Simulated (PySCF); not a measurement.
**C$_{4}$H$_{5}$Al, SMILES `[AlH]1C=CC=C1`: what the electrons do**

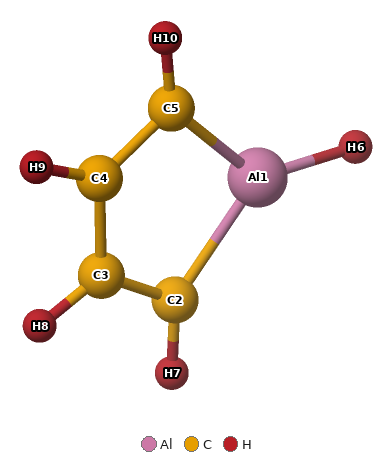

The molecule, with its atoms numbered as below. No frequency check shows the geometry to be a minimum.

Cartesian coordinates (Å):

```
Al1     -1.2831    0.0001    0.0000
C2       0.0480    1.4483    0.0000
C3       1.1951    0.7319    0.0000
C4       1.1947   -0.7324    0.0000
C5       0.0471   -1.4482    0.0000
H6      -2.8249    0.0021    0.0000
H7       0.1216    2.5305    0.0000
H8       2.1772    1.1980    0.0000
H9       2.1765   -1.1991    0.0000
H10      0.1202   -2.5304    0.0000
```

Part 1: Magnetic shielding

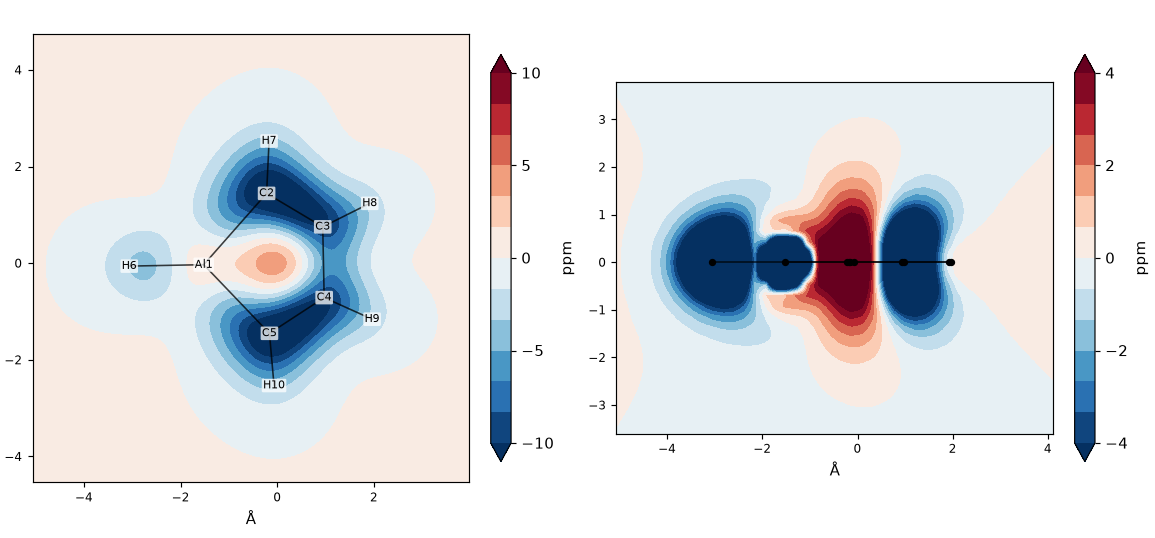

Isotropic NICS 1.0 Å above the plane of the 5-membered ring Al1/C2/C3/C4/C5 (left) and isotropic NICS in a plane perpendicular to the same ring (right); GIAO shieldings; atoms are projected onto the map; negative values mean shielding.

Level of theory: PBE/6-31+G* (PySCF), at a geometry from GFN2-xTB.

Classify the ring and give its NICS values.

Answer. It is paratropic (antiaromatic): NICS(0) = +7.7, NICS(1) = +4.1, NICS(1)zz = +15.6 ppm.

What absolute proton shieldings does the same calculation give?

Answer. From 24.5 ppm (H8 and H9) to 26.4 ppm (H7 and H10).

Part 2: The π system

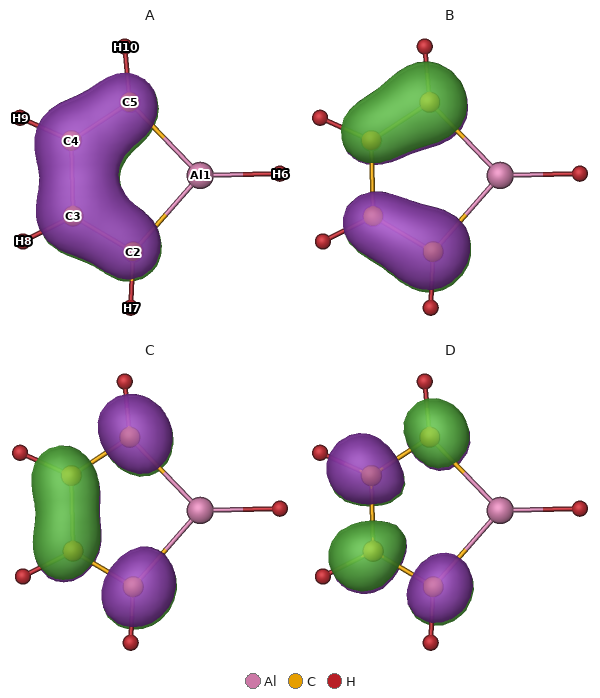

Natural orbitals of the π active space, CASSCF(4,4), singlet state, in order of falling occupation.

PySCF calculation, def2-SVPD basis, gas phase; geometry: GFN2-xTB.

What are the natural occupation numbers?

Answer. A 1.93, B 1.88, C 0.12, D 0.06.

How multiconfigurational is the state?

Answer. The leading determinant weighs 0.91; the effective number of unpaired electrons, Σ n²(2−n)², is 0.13; the most occupied of the weakly occupied orbitals holds 0.12 e, as in an ordinary closed-shell π system. The active space lowers the energy by 1.46 eV against Hartree–Fock.

Where does the lowest triplet lie relative to the singlet, at this geometry and within this active space?

Answer. 2.48 eV above it by strongly contracted NEVPT2 (+2.62 eV by CASSCF); a small basis tends to put such gaps a few tenths of an eV too high. This is a vertical energy for π states alone; a state that uses lone pairs or σ orbitals may lie lower.

Part 3: Stretching a bond

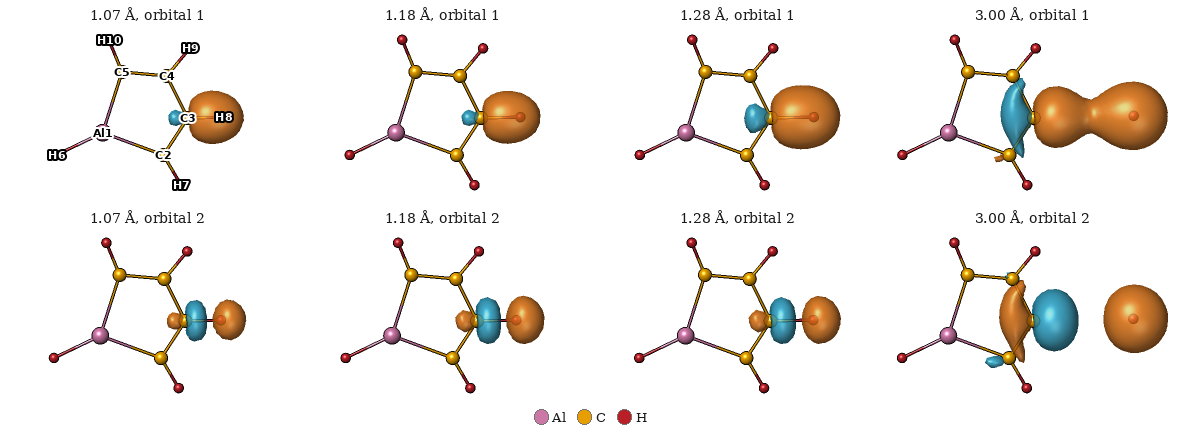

Rigid stretch of the C3–H8 bond. The two CASSCF(2,2) natural orbitals nearest half filling (orbital 1 the more occupied).

PySCF calculation, cc-pVDZ basis, gas phase; geometry: GFN2-xTB.

How do the occupations change along the stretch?

Answer. 1.07 Å: 1.98 and 0.02; 1.18 Å: 1.98 and 0.02; 1.28 Å: 1.97 and 0.03; 3.00 Å: 1.30 and 0.70. At the longest distance computed (3.00 Å) they are 1.30 and 0.70, and the effective number of unpaired electrons is 1.7.

UHF's ⟨S²⟩ passes 1 along the scan (up to 1.63), so it also polarises electrons outside the stretched bond; its energy lowering isn't due to that bond alone.

UHF already breaks spin symmetry near equilibrium here (⟨S²⟩ = 0.54 at 1.07 Å), for reasons apart from this bond.

How much energy does the stretch cost?

Answer. By CASSCF, 4.3 eV from the lowest point of the scan (1.07 Å) to 3.00 Å; RHF gives 7.1 eV from its own lowest point. The fragments aren't relaxed and dynamic correlation is missing, so this isn't a bond dissociation energy.

Time and hardware: 3 timed runs behind this (inputs of 10 atoms) needed 14 s to 2.3 min of wall time each, on one thread of Intel Xeon 6975P-C (Granite Rapids). The hosts were shared, so the times are rough.
